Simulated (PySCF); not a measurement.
## Electronic structure of C$_{2}$H$_{7}$FSSi (SMILES CS[SiH2]CF) in real space

```yaml
atoms:
  - { symbol: C, position_ang: [2.4110, 0.3110, 0.0674] }
  - { symbol: S, position_ang: [0.8339, 1.1202, 0.4803] }
  - { symbol: Si, position_ang: [-0.5068, -0.4824, 0.0197] }
  - { symbol: C, position_ang: [-2.2452, 0.2080, 0.3889] }
  - { symbol: F, position_ang: [-3.1892, -0.7596, 0.1166] }
  - { symbol: H, position_ang: [2.4143, 0.0327, -0.9812] }
  - { symbol: H, position_ang: [3.1953, 1.0342, 0.2621] }
  - { symbol: H, position_ang: [2.5476, -0.5643, 0.6937] }
  - { symbol: H, position_ang: [-0.3762, -0.8304, -1.3934] }
  - { symbol: H, position_ang: [-0.2085, -1.6277, 0.8768] }
  - { symbol: H, position_ang: [-2.4979, 1.0725, -0.2299] }
  - { symbol: H, position_ang: [-2.3772, 0.4850, 1.4376] }
```

Geometry: GFN2-xTB.

These are results of PBE0/pcSseg-1, SCF density, gas phase, non-relativistic (PySCF 2.14.0), not measurements.

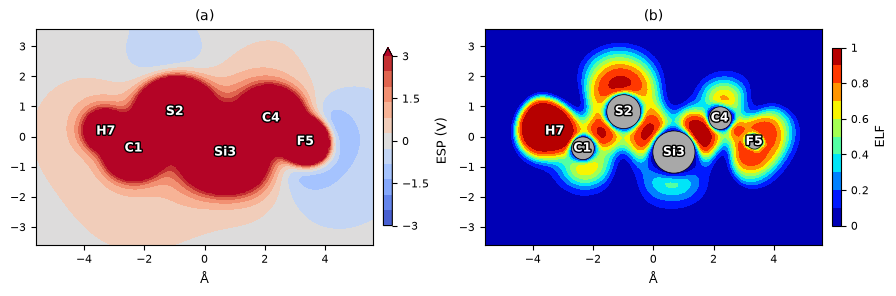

Figure 1. (a) molecular electrostatic potential; (b) electron localisation function on the plane of atoms C1, S2 and Si3. Grey discs cover the atomic cores in the ELF map.

**What do the fields say about this system?**

The section cuts through C, S, Si, F and H sites.
C–F (1.38 Å): the ELF peaks at about 0.85 between the atoms (a polar covalent bond).
C–S (1.82 Å): the ELF peaks at about 0.90 between the atoms, as expected for a shared electron pair.
C–Si (1.91 Å): the ELF peaks at about 1 between the atoms; localised, covalent bonding.
Si–S (2.14 Å): the ELF peaks at about 0.95 between the atoms, as expected for a shared electron pair.
C–H (1.08 Å): the ELF climbs to about 1 towards the hydrogen, as it does in any bond to H: an ordinary covalent bond to hydrogen.
The ELF also peaks beside F5 and S2, away from the bonds: lone-pair regions.
In this plane, outside the dense part of the molecule, the potential is most negative (−1.2 V) near F5.

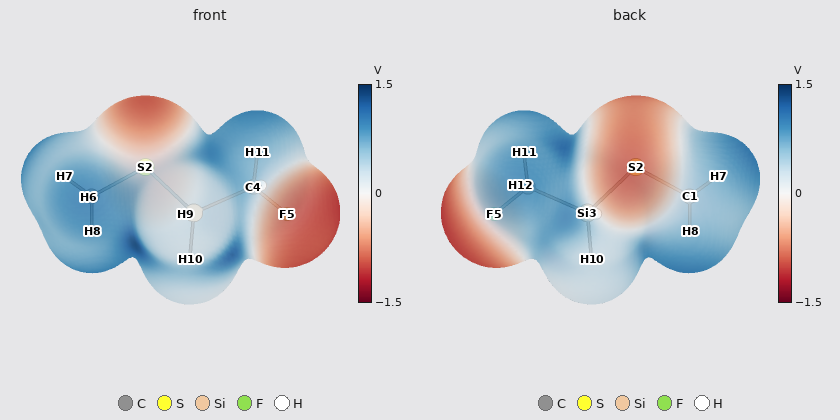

Figure 2. The molecular electrostatic potential painted on the density surface at 0.002 e/bohr³, seen from the front and from behind; the colour scale runs from red (negative) to blue (positive).

**Where is the surface potential most negative and most positive?**

The most negative region (about −1.0 V) lies over F5, the most positive (about +1.2 V) over Si3.

The PBE0/pcSseg-1 NMR shielding run behind this (12 atoms in its input) took 15 s (wall time) on one thread of Arm Neoverse V2, with a peak memory of 0.64 GiB. The host was shared, so the time is rough.
